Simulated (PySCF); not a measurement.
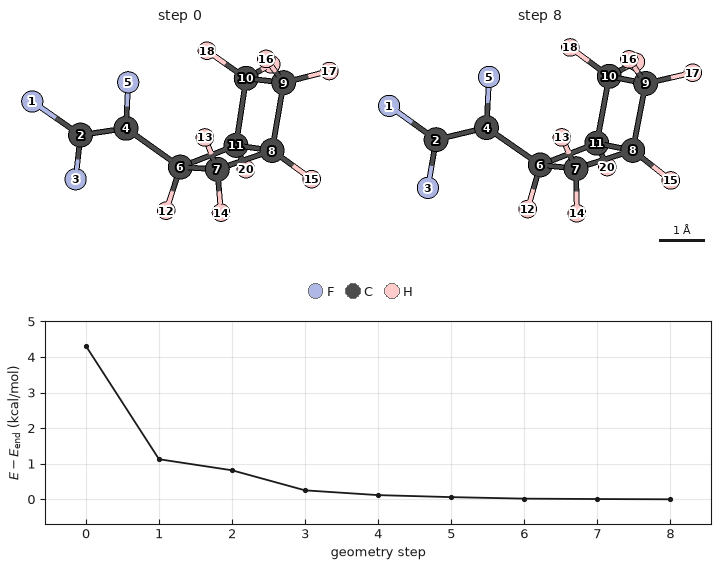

First and last geometry of a relaxation of C$_{8}$H$_{9}$F$_{3}$, with the history of the run. A ball-and-stick model, seen at a tilt.

The start comes from GFN2-xTB. Its atoms were then displaced at random by about 0.01 Å.

Theory: PySCF, PBE0-D3(BJ)/def2-SVP geometry optimisation, gas phase. 

What do the curves and the structures tell?

Answer. It converged. Over 8 geometry steps the energy falls by 4.31 kcal/mol. The atom that moves furthest after the best rigid fit is an F atom (0.33 Å). By element the largest moves are F 0.33 Å, C 0.16 Å, H 0.13 Å. Some distances before and after: C–C 1.291 → 1.334 Å, C–C 1.510 → 1.480 Å, C–H 1.073 → 1.099 Å, C–C 1.532 → 1.558 Å. Bond angles that change, for instance: C–C–F 119.9° → 117.3°, F–C–C 127.5° → 125.0°, F–C–C 114.5° → 116.8°. The run took 2.3 min on 2 threads of Intel(R) Xeon(R) Platinum 8259CL CPU @ 2.50GHz (shared host).
